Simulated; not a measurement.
**Molecular dynamics, with input and output: Si3H8O2 (part 1 of 2)**

Si3H8O2, computed with RKS B3LYP-D4/6-31G*.

It belongs to a series of runs on one base structure; here: dynamics from the start. Figures and captions count atoms from 1; the log counts them from 0 in places.

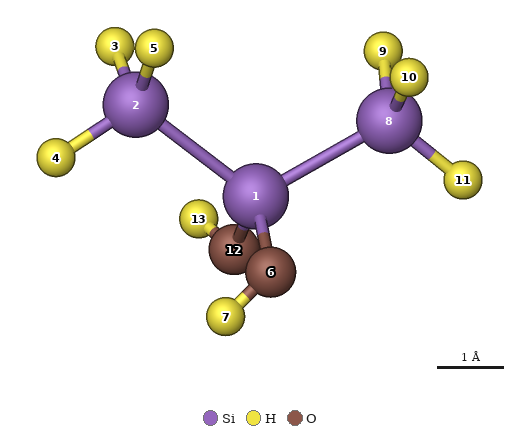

The starting structure (ball-and-stick view, seen at a tilt; atoms are numbered from 1 in the order of the input). Bond lengths as drawn: H–O 0.97 Å, H–Si 1.49 Å, O–Si 1.67 to 1.68 Å and Si–Si 2.35 to 2.36 Å.

Input:
```yaml
crystal:
  periodic: [false, false, false]
  atoms:
    - { symbol: Si, position_ang: [0.03436, -0.005931, -0.001495] }
    - { symbol: Si, position_ang: [-0.055259, -0.132503, 2.356919] }
    - { symbol: H, position_ang: [-1.434131, -0.47718, 2.815625] }
    - { symbol: H, position_ang: [0.862397, -1.19449, 2.865188] }
    - { symbol: H, position_ang: [0.330038, 1.160767, 2.98726] }
    - { symbol: O, position_ang: [1.602611, 0.143884, -0.545172] }
    - { symbol: H, position_ang: [2.166264, -0.634533, -0.420701] }
    - { symbol: Si, position_ang: [-1.076683, 1.873855, -0.863138] }
    - { symbol: H, position_ang: [-2.505862, 1.831304, -0.437779] }
    - { symbol: H, position_ang: [-0.482615, 3.132918, -0.334754] }
    - { symbol: H, position_ang: [-1.031155, 1.900705, -2.350332] }
    - { symbol: O, position_ang: [-0.5695, -1.438726, -0.632234] }
    - { symbol: H, position_ang: [-1.264466, -1.87957, -0.123485] }
basis:
  gaussian: { orbitals: "6-31G*" }
hamiltonian:
  xc: b3lyp
  dispersion: d4
md:
  timestep: 0.25
  n_steps: 150
  ensemble: nvt_nose_hoover
  temperature: 300.0
  initial_velocities: maxwell_boltzmann
  seed: 325838
  nose_hoover: { tau: 20.0, chain_length: 5 }
```

Run on 2 threads of Arm Neoverse V1, 24 GiB of memory available, shared host.

Launch command:
```bash
dft run input.yaml --threads 2 --pin off --max-ram 3072MiB --backend cpu --events-out ev --progress --plain --runs-dir out
```

The program's output:
```
Engine: dft, aarch64-unknown-linux-gnu
Functional definition: B3LYP
  parameter a0 = 0.2
  parameter ax = 0.72
  parameter ac = 0.81
  exchange = (1 - a0 - ax)*slater_x + ax*b88_x + a0*exact_x
  correlation = (1 - ac)*vwn_rpa_c + ac*lyp_c
1063 factors; integrals over basis functions are off by at most 7.9e-4 eV
mean field evaluation 1: about -27851.3202 eV, gradient 6.8e1 eV
mean field evaluation 2: about -27832.7045 eV, gradient 1.2e2 eV
mean field evaluation 4: about -27859.1666 eV, gradient 2.5e0 eV
mean field evaluation 8: about -27859.2030 eV, gradient 4.2e-2 eV
mean field -27859.20302347 eV, -1023.8068274665 hartree, gradient 6.7e-5 eV, S^2 0.000000; 0 other end points of the search recorded, 0 dependent functions left out
the calculation of the forces begins
reference -27859.20332719 eV, -1023.8068386280 hartree; 33, 33 occupied and 70, 70 virtual orbitals, 1063 factors
md step     0: t =     0.00 fs  T =   300.0 K  F+E_penalty+E_count = -27859.72269577 eV  E_kin = 0.426558 eV  conserved = -27859.29613777 eV  (24 SCF iters)
these checks for a lower state are left out or cut short: starts, cluster_reference, orbital_swaps, neighbouring_geometries, increment
1063 factors; integrals over basis functions are off by at most 7.9e-4 eV
mean field evaluation 16: about -27859.1848 eV, gradient 4.6e-1 eV
mean field -27859.20180156 eV, -1023.8067825622 hartree, gradient 2.0e-5 eV, S^2 0.000000; 0 other end points of the search recorded, 0 dependent functions left out
the calculation of the forces begins
reference -27859.20210533 eV, -1023.8067937256 hartree; 33, 33 occupied and 70, 70 virtual orbitals, 1063 factors
md step     1: t =     0.25 fs  T =   299.1 K  F+E_penalty+E_count = -27859.72135798 eV  E_kin = 0.425226 eV  conserved = -27859.29613187 eV  (23 SCF iters)
[... from here on the SCF iterations and repeated set-up lines of each step are left out, up to the last step ...]
md step     2: t =     0.50 fs  T =   296.4 K  F+E_penalty+E_count = -27859.71755959 eV  E_kin = 0.421443 eV  conserved = -27859.29611739 eV  (23 SCF iters)
md step     3: t =     0.75 fs  T =   292.2 K  F+E_penalty+E_count = -27859.71152764 eV  E_kin = 0.415435 eV  conserved = -27859.29609571 eV  (23 SCF iters)
md step     4: t =     1.00 fs  T =   286.6 K  F+E_penalty+E_count = -27859.70360068 eV  E_kin = 0.407540 eV  conserved = -27859.29606955 eV  (23 SCF iters)
md step     5: t =     1.25 fs  T =   280.0 K  F+E_penalty+E_count = -27859.69419249 eV  E_kin = 0.398171 eV  conserved = -27859.29604115 eV  (23 SCF iters)
md step     6: t =     1.50 fs  T =   272.7 K  F+E_penalty+E_count = -27859.68375513 eV  E_kin = 0.387781 eV  conserved = -27859.29601264 eV  (23 SCF iters)
md step     7: t =     1.75 fs  T =   265.0 K  F+E_penalty+E_count = -27859.67274234 eV  E_kin = 0.376824 eV  conserved = -27859.29598618 eV  (23 SCF iters)
md step     8: t =     2.00 fs  T =   257.2 K  F+E_penalty+E_count = -27859.66157580 eV  E_kin = 0.365723 eV  conserved = -27859.29596338 eV  (23 SCF iters)
md step     9: t =     2.25 fs  T =   249.6 K  F+E_penalty+E_count = -27859.65061811 eV  E_kin = 0.354839 eV  conserved = -27859.29594595 eV  (23 SCF iters)
md step    10: t =     2.50 fs  T =   242.3 K  F+E_penalty+E_count = -27859.64015059 eV  E_kin = 0.344457 eV  conserved = -27859.29593431 eV  (23 SCF iters)
md step    11: t =     2.75 fs  T =   235.4 K  F+E_penalty+E_count = -27859.63036077 eV  E_kin = 0.334766 eV  conserved = -27859.29592835 eV  (23 SCF iters)
md step    12: t =     3.00 fs  T =   229.2 K  F+E_penalty+E_count = -27859.62133849 eV  E_kin = 0.325855 eV  conserved = -27859.29592878 eV  (23 SCF iters)
md step    13: t =     3.25 fs  T =   223.5 K  F+E_penalty+E_count = -27859.61307592 eV  E_kin = 0.317720 eV  conserved = -27859.29593452 eV  (23 SCF iters)
md step    14: t =     3.50 fs  T =   218.2 K  F+E_penalty+E_count = -27859.60548010 eV  E_kin = 0.310269 eV  conserved = -27859.29594465 eV  (23 SCF iters)
md step    15: t =     3.75 fs  T =   213.3 K  F+E_penalty+E_count = -27859.59838970 eV  E_kin = 0.303343 eV  conserved = -27859.29595759 eV  (23 SCF iters)
md step    16: t =     4.00 fs  T =   208.7 K  F+E_penalty+E_count = -27859.59159929 eV  E_kin = 0.296741 eV  conserved = -27859.29597158 eV  (23 SCF iters)
md step    17: t =     4.25 fs  T =   204.1 K  F+E_penalty+E_count = -27859.58488777 eV  E_kin = 0.290242 eV  conserved = -27859.29598474 eV  (23 SCF iters)
md step    18: t =     4.50 fs  T =   199.5 K  F+E_penalty+E_count = -27859.57804831 eV  E_kin = 0.283642 eV  conserved = -27859.29599465 eV  (23 SCF iters)
md step    19: t =     4.75 fs  T =   194.7 K  F+E_penalty+E_count = -27859.57091994 eV  E_kin = 0.276782 eV  conserved = -27859.29600049 eV  (23 SCF iters)
md step    20: t =     5.00 fs  T =   189.6 K  F+E_penalty+E_count = -27859.56341000 eV  E_kin = 0.269570 eV  conserved = -27859.29600096 eV  (27 SCF iters)
md step    21: t =     5.25 fs  T =   184.3 K  F+E_penalty+E_count = -27859.55551106 eV  E_kin = 0.261998 eV  conserved = -27859.29599550 eV  (23 SCF iters)
md step    22: t =     5.50 fs  T =   178.7 K  F+E_penalty+E_count = -27859.54730507 eV  E_kin = 0.254147 eV  conserved = -27859.29598527 eV  (23 SCF iters)
md step    23: t =     5.75 fs  T =   173.1 K  F+E_penalty+E_count = -27859.53895065 eV  E_kin = 0.246173 eV  conserved = -27859.29597171 eV  (23 SCF iters)
md step    24: t =     6.00 fs  T =   167.6 K  F+E_penalty+E_count = -27859.53065791 eV  E_kin = 0.238283 eV  conserved = -27859.29595714 eV  (23 SCF iters)
md step    25: t =     6.25 fs  T =   162.3 K  F+E_penalty+E_count = -27859.52265104 eV  E_kin = 0.230699 eV  conserved = -27859.29594420 eV  (23 SCF iters)
md step    26: t =     6.50 fs  T =   157.3 K  F+E_penalty+E_count = -27859.51512595 eV  E_kin = 0.223613 eV  conserved = -27859.29593566 eV  (23 SCF iters)
md step    27: t =     6.75 fs  T =   152.7 K  F+E_penalty+E_count = -27859.50821014 eV  E_kin = 0.217152 eV  conserved = -27859.29593345 eV  (24 SCF iters)
md step    28: t =     7.00 fs  T =   148.6 K  F+E_penalty+E_count = -27859.50193395 eV  E_kin = 0.211347 eV  conserved = -27859.29593799 eV  (23 SCF iters)
md step    29: t =     7.25 fs  T =   145.0 K  F+E_penalty+E_count = -27859.49622075 eV  E_kin = 0.206120 eV  conserved = -27859.29594874 eV  (23 SCF iters)
md step    30: t =     7.50 fs  T =   141.6 K  F+E_penalty+E_count = -27859.49089682 eV  E_kin = 0.201302 eV  conserved = -27859.29596391 eV  (23 SCF iters)
md step    31: t =     7.75 fs  T =   138.3 K  F+E_penalty+E_count = -27859.48572041 eV  E_kin = 0.196654 eV  conserved = -27859.29598022 eV  (23 SCF iters)
md step    32: t =     8.00 fs  T =   135.0 K  F+E_penalty+E_count = -27859.48042650 eV  E_kin = 0.191911 eV  conserved = -27859.29599506 eV  (23 SCF iters)
md step    33: t =     8.25 fs  T =   131.4 K  F+E_penalty+E_count = -27859.47477370 eV  E_kin = 0.186836 eV  conserved = -27859.29600532 eV  (23 SCF iters)
md step    34: t =     8.50 fs  T =   127.5 K  F+E_penalty+E_count = -27859.46858992 eV  E_kin = 0.181255 eV  conserved = -27859.29600867 eV  (24 SCF iters)
md step    35: t =     8.75 fs  T =   123.1 K  F+E_penalty+E_count = -27859.46180721 eV  E_kin = 0.175098 eV  conserved = -27859.29600460 eV  (24 SCF iters)
md step    36: t =     9.00 fs  T =   118.4 K  F+E_penalty+E_count = -27859.45447835 eV  E_kin = 0.168415 eV  conserved = -27859.29599277 eV  (23 SCF iters)
md step    37: t =     9.25 fs  T =   113.5 K  F+E_penalty+E_count = -27859.44677955 eV  E_kin = 0.161378 eV  conserved = -27859.29597420 eV  (23 SCF iters)
md step    38: t =     9.50 fs  T =   108.5 K  F+E_penalty+E_count = -27859.43899548 eV  E_kin = 0.154267 eV  conserved = -27859.29595050 eV  (23 SCF iters)
md step    39: t =     9.75 fs  T =   103.7 K  F+E_penalty+E_count = -27859.43149318 eV  E_kin = 0.147446 eV  conserved = -27859.29592403 eV  (23 SCF iters)
md step    40: t =    10.00 fs  T =    99.4 K  F+E_penalty+E_count = -27859.42468690 eV  E_kin = 0.141325 eV  conserved = -27859.29589717 eV  (23 SCF iters)
md step    41: t =    10.25 fs  T =    95.9 K  F+E_penalty+E_count = -27859.41900031 eV  E_kin = 0.136330 eV  conserved = -27859.29587230 eV  (23 SCF iters)
md step    42: t =    10.50 fs  T =    93.4 K  F+E_penalty+E_count = -27859.41482893 eV  E_kin = 0.132857 eV  conserved = -27859.29585150 eV  (23 SCF iters)
md step    43: t =    10.75 fs  T =    92.3 K  F+E_penalty+E_count = -27859.41250672 eV  E_kin = 0.131247 eV  conserved = -27859.29583671 eV  (23 SCF iters)
md step    44: t =    11.00 fs  T =    92.7 K  F+E_penalty+E_count = -27859.41227745 eV  E_kin = 0.131753 eV  conserved = -27859.29582844 eV  (27 SCF iters)
md step    45: t =    11.25 fs  T =    94.6 K  F+E_penalty+E_count = -27859.41427709 eV  E_kin = 0.134521 eV  conserved = -27859.29582798 eV  (23 SCF iters)
md step    46: t =    11.50 fs  T =    98.2 K  F+E_penalty+E_count = -27859.41852044 eV  E_kin = 0.139582 eV  conserved = -27859.29583523 eV  (23 SCF iters)
md step    47: t =    11.75 fs  T =   103.3 K  F+E_penalty+E_count = -27859.42489967 eV  E_kin = 0.146842 eV  conserved = -27859.29584975 eV  (23 SCF iters)
md step    48: t =    12.00 fs  T =   109.8 K  F+E_penalty+E_count = -27859.43319024 eV  E_kin = 0.156095 eV  conserved = -27859.29587061 eV  (23 SCF iters)
md step    49: t =    12.25 fs  T =   117.5 K  F+E_penalty+E_count = -27859.44306520 eV  E_kin = 0.167031 eV  conserved = -27859.29589626 eV  (23 SCF iters)
md step    50: t =    12.50 fs  T =   126.1 K  F+E_penalty+E_count = -27859.45411767 eV  E_kin = 0.179256 eV  conserved = -27859.29592518 eV  (23 SCF iters)
md step    51: t =    12.75 fs  T =   135.3 K  F+E_penalty+E_count = -27859.46588848 eV  E_kin = 0.192326 eV  conserved = -27859.29595509 eV  (23 SCF iters)
md step    52: t =    13.00 fs  T =   144.7 K  F+E_penalty+E_count = -27859.47790033 eV  E_kin = 0.205773 eV  conserved = -27859.29598358 eV  (23 SCF iters)
md step    53: t =    13.25 fs  T =   154.1 K  F+E_penalty+E_count = -27859.48969488 eV  E_kin = 0.219146 eV  conserved = -27859.29600858 eV  (23 SCF iters)
md step    54: t =    13.50 fs  T =   163.2 K  F+E_penalty+E_count = -27859.50086878 eV  E_kin = 0.232043 eV  conserved = -27859.29602747 eV  (23 SCF iters)
md step    55: t =    13.75 fs  T =   171.7 K  F+E_penalty+E_count = -27859.51110937 eV  E_kin = 0.244151 eV  conserved = -27859.29603916 eV  (23 SCF iters)
md step    56: t =    14.00 fs  T =   179.5 K  F+E_penalty+E_count = -27859.52021926 eV  E_kin = 0.255268 eV  conserved = -27859.29604251 eV  (23 SCF iters)
md step    57: t =    14.25 fs  T =   186.6 K  F+E_penalty+E_count = -27859.52813190 eV  E_kin = 0.265318 eV  conserved = -27859.29603751 eV  (24 SCF iters)
md step    58: t =    14.50 fs  T =   193.0 K  F+E_penalty+E_count = -27859.53491049 eV  E_kin = 0.274357 eV  conserved = -27859.29602524 eV  (23 SCF iters)
md step    59: t =    14.75 fs  T =   198.7 K  F+E_penalty+E_count = -27859.54073002 eV  E_kin = 0.282549 eV  conserved = -27859.29600826 eV  (23 SCF iters)
md step    60: t =    15.00 fs  T =   204.1 K  F+E_penalty+E_count = -27859.54584143 eV  E_kin = 0.290134 eV  conserved = -27859.29598949 eV  (23 SCF iters)
md step    61: t =    15.25 fs  T =   209.2 K  F+E_penalty+E_count = -27859.55052490 eV  E_kin = 0.297386 eV  conserved = -27859.29597225 eV  (23 SCF iters)
md step    62: t =    15.50 fs  T =   214.2 K  F+E_penalty+E_count = -27859.55503774 eV  E_kin = 0.304554 eV  conserved = -27859.29595955 eV  (23 SCF iters)
md step    63: t =    15.75 fs  T =   219.3 K  F+E_penalty+E_count = -27859.55956730 eV  E_kin = 0.311824 eV  conserved = -27859.29595346 eV  (23 SCF iters)
md step    64: t =    16.00 fs  T =   224.5 K  F+E_penalty+E_count = -27859.56419799 eV  E_kin = 0.319277 eV  conserved = -27859.29595467 eV  (23 SCF iters)
md step    65: t =    16.25 fs  T =   229.9 K  F+E_penalty+E_count = -27859.56889958 eV  E_kin = 0.326886 eV  conserved = -27859.29596243 eV  (23 SCF iters)
md step    66: t =    16.50 fs  T =   235.3 K  F+E_penalty+E_count = -27859.57353844 eV  E_kin = 0.334515 eV  conserved = -27859.29597458 eV  (23 SCF iters)
md step    67: t =    16.75 fs  T =   240.5 K  F+E_penalty+E_count = -27859.57791004 eV  E_kin = 0.341959 eV  conserved = -27859.29598880 eV  (23 SCF iters)
md step    68: t =    17.00 fs  T =   245.4 K  F+E_penalty+E_count = -27859.58178132 eV  E_kin = 0.348985 eV  conserved = -27859.29600079 eV  (26 SCF iters)
md step    69: t =    17.25 fs  T =   249.9 K  F+E_penalty+E_count = -27859.58494241 eV  E_kin = 0.355376 eV  conserved = -27859.29600864 eV  (23 SCF iters)
md step    70: t =    17.50 fs  T =   253.9 K  F+E_penalty+E_count = -27859.58724575 eV  E_kin = 0.360976 eV  conserved = -27859.29601052 eV  (23 SCF iters)
md step    71: t =    17.75 fs  T =   257.2 K  F+E_penalty+E_count = -27859.58863541 eV  E_kin = 0.365720 eV  conserved = -27859.29600612 eV  (23 SCF iters)
md step    72: t =    18.00 fs  T =   260.0 K  F+E_penalty+E_count = -27859.58915746 eV  E_kin = 0.369641 eV  conserved = -27859.29599591 eV  (23 SCF iters)
md step    73: t =    18.25 fs  T =   262.2 K  F+E_penalty+E_count = -27859.58895380 eV  E_kin = 0.372870 eV  conserved = -27859.29598121 eV  (23 SCF iters)
md step    74: t =    18.50 fs  T =   264.2 K  F+E_penalty+E_count = -27859.58824091 eV  E_kin = 0.375613 eV  conserved = -27859.29596350 eV  (23 SCF iters)
md step    75: t =    18.75 fs  T =   265.9 K  F+E_penalty+E_count = -27859.58728059 eV  E_kin = 0.378124 eV  conserved = -27859.29594552 eV  (23 SCF iters)
md step    76: t =    19.00 fs  T =   267.7 K  F+E_penalty+E_count = -27859.58634319 eV  E_kin = 0.380666 eV  conserved = -27859.29592953 eV  (23 SCF iters)
md step    77: t =    19.25 fs  T =   269.7 K  F+E_penalty+E_count = -27859.58567277 eV  E_kin = 0.383481 eV  conserved = -27859.29591728 eV  (23 SCF iters)
md step    78: t =    19.50 fs  T =   272.0 K  F+E_penalty+E_count = -27859.58545653 eV  E_kin = 0.386753 eV  conserved = -27859.29591024 eV  (23 SCF iters)
md step    79: t =    19.75 fs  T =   274.7 K  F+E_penalty+E_count = -27859.58580018 eV  E_kin = 0.390590 eV  conserved = -27859.29590905 eV  (23 SCF iters)
md step    80: t =    20.00 fs  T =   277.8 K  F+E_penalty+E_count = -27859.58671350 eV  E_kin = 0.395002 eV  conserved = -27859.29591465 eV  (23 SCF iters)
md step    81: t =    20.25 fs  T =   281.2 K  F+E_penalty+E_count = -27859.58810164 eV  E_kin = 0.399895 eV  conserved = -27859.29592653 eV  (23 SCF iters)
md step    82: t =    20.50 fs  T =   284.9 K  F+E_penalty+E_count = -27859.58976831 eV  E_kin = 0.405072 eV  conserved = -27859.29594396 eV  (23 SCF iters)
md step    83: t =    20.75 fs  T =   288.5 K  F+E_penalty+E_count = -27859.59142572 eV  E_kin = 0.410245 eV  conserved = -27859.29596586 eV  (23 SCF iters)
md step    84: t =    21.00 fs  T =   291.9 K  F+E_penalty+E_count = -27859.59271189 eV  E_kin = 0.415046 eV  conserved = -27859.29599068 eV  (23 SCF iters)
md step    85: t =    21.25 fs  T =   294.7 K  F+E_penalty+E_count = -27859.59321479 eV  E_kin = 0.419057 eV  conserved = -27859.29601655 eV  (23 SCF iters)
md step    86: t =    21.50 fs  T =   296.7 K  F+E_penalty+E_count = -27859.59250212 eV  E_kin = 0.421834 eV  conserved = -27859.29604130 eV  (23 SCF iters)
md step    87: t =    21.75 fs  T =   297.5 K  F+E_penalty+E_count = -27859.59015588 eV  E_kin = 0.422948 eV  conserved = -27859.29606279 eV  (23 SCF iters)
md step    88: t =    22.00 fs  T =   296.8 K  F+E_penalty+E_count = -27859.58580963 eV  E_kin = 0.422015 eV  conserved = -27859.29607874 eV  (23 SCF iters)
md step    89: t =    22.25 fs  T =   294.5 K  F+E_penalty+E_count = -27859.57918664 eV  E_kin = 0.418745 eV  conserved = -27859.29608653 eV  (23 SCF iters)
md step    90: t =    22.50 fs  T =   290.4 K  F+E_penalty+E_count = -27859.57013689 eV  E_kin = 0.412968 eV  conserved = -27859.29608447 eV  (23 SCF iters)
md step    91: t =    22.75 fs  T =   284.6 K  F+E_penalty+E_count = -27859.55866620 eV  E_kin = 0.404675 eV  conserved = -27859.29607183 eV  (27 SCF iters)
md step    92: t =    23.00 fs  T =   277.1 K  F+E_penalty+E_count = -27859.54495269 eV  E_kin = 0.394029 eV  conserved = -27859.29604833 eV  (23 SCF iters)
md step    93: t =    23.25 fs  T =   268.2 K  F+E_penalty+E_count = -27859.52934787 eV  E_kin = 0.381366 eV  conserved = -27859.29601543 eV  (23 SCF iters)
md step    94: t =    23.50 fs  T =   258.2 K  F+E_penalty+E_count = -27859.51235480 eV  E_kin = 0.367181 eV  conserved = -27859.29597576 eV  (23 SCF iters)
md step    95: t =    23.75 fs  T =   247.6 K  F+E_penalty+E_count = -27859.49458494 eV  E_kin = 0.352076 eV  conserved = -27859.29593323 eV  (23 SCF iters)
md step    96: t =    24.00 fs  T =   236.8 K  F+E_penalty+E_count = -27859.47669592 eV  E_kin = 0.336707 eV  conserved = -27859.29589273 eV  (23 SCF iters)
md step    97: t =    24.25 fs  T =   226.3 K  F+E_penalty+E_count = -27859.45931737 eV  E_kin = 0.321705 eV  conserved = -27859.29585880 eV  (23 SCF iters)
md step    98: t =    24.50 fs  T =   216.3 K  F+E_penalty+E_count = -27859.44297898 eV  E_kin = 0.307604 eV  conserved = -27859.29583519 eV  (23 SCF iters)
md step    99: t =    24.75 fs  T =   207.3 K  F+E_penalty+E_count = -27859.42805209 eV  E_kin = 0.294788 eV  conserved = -27859.29582366 eV  (23 SCF iters)
md step   100: t =    25.00 fs  T =   199.4 K  F+E_penalty+E_count = -27859.41471854 eV  E_kin = 0.283451 eV  conserved = -27859.29582416 eV  (23 SCF iters)
md step   101: t =    25.25 fs  T =   192.4 K  F+E_penalty+E_count = -27859.40297112 eV  E_kin = 0.273601 eV  conserved = -27859.29583465 eV  (23 SCF iters)
md step   102: t =    25.50 fs  T =   186.4 K  F+E_penalty+E_count = -27859.39264555 eV  E_kin = 0.265090 eV  conserved = -27859.29585134 eV  (23 SCF iters)
md step   103: t =    25.75 fs  T =   181.2 K  F+E_penalty+E_count = -27859.38347699 eV  E_kin = 0.257667 eV  conserved = -27859.29586994 eV  (23 SCF iters)
md step   104: t =    26.00 fs  T =   176.6 K  F+E_penalty+E_count = -27859.37516689 eV  E_kin = 0.251046 eV  conserved = -27859.29588630 eV  (23 SCF iters)
md step   105: t =    26.25 fs  T =   172.3 K  F+E_penalty+E_count = -27859.36744760 eV  E_kin = 0.244967 eV  conserved = -27859.29589715 eV  (23 SCF iters)
md step   106: t =    26.50 fs  T =   168.3 K  F+E_penalty+E_count = -27859.36013326 eV  E_kin = 0.239251 eV  conserved = -27859.29590088 eV  (23 SCF iters)
md step   107: t =    26.75 fs  T =   164.5 K  F+E_penalty+E_count = -27859.35314881 eV  E_kin = 0.233825 eV  conserved = -27859.29589720 eV  (23 SCF iters)
md step   108: t =    27.00 fs  T =   160.9 K  F+E_penalty+E_count = -27859.34653650 eV  E_kin = 0.228735 eV  conserved = -27859.29588697 eV  (23 SCF iters)
md step   109: t =    27.25 fs  T =   157.6 K  F+E_penalty+E_count = -27859.34044234 eV  E_kin = 0.224127 eV  conserved = -27859.29587231 eV  (23 SCF iters)
md step   110: t =    27.50 fs  T =   154.9 K  F+E_penalty+E_count = -27859.33508645 eV  E_kin = 0.220223 eV  conserved = -27859.29585560 eV  (23 SCF iters)
md step   111: t =    27.75 fs  T =   152.8 K  F+E_penalty+E_count = -27859.33072557 eV  E_kin = 0.217283 eV  conserved = -27859.29583936 eV  (23 SCF iters)
md step   112: t =    28.00 fs  T =   151.6 K  F+E_penalty+E_count = -27859.32761304 eV  E_kin = 0.215566 eV  conserved = -27859.29582590 eV  (23 SCF iters)
md step   113: t =    28.25 fs  T =   151.4 K  F+E_penalty+E_count = -27859.32596159 eV  E_kin = 0.215291 eV  conserved = -27859.29581709 eV  (23 SCF iters)
md step   114: t =    28.50 fs  T =   152.3 K  F+E_penalty+E_count = -27859.32591294 eV  E_kin = 0.216608 eV  conserved = -27859.29581424 eV  (23 SCF iters)
md step   115: t =    28.75 fs  T =   154.4 K  F+E_penalty+E_count = -27859.32751596 eV  E_kin = 0.219574 eV  conserved = -27859.29581786 eV  (26 SCF iters)
```

Timing: the B3LYP-D4/6-31G* dynamics run behind this (13 atoms in its input) needed 8.8 min (wall time) on 2 threads of Arm Neoverse V1. The machine was shared with other jobs. The program was a development build.
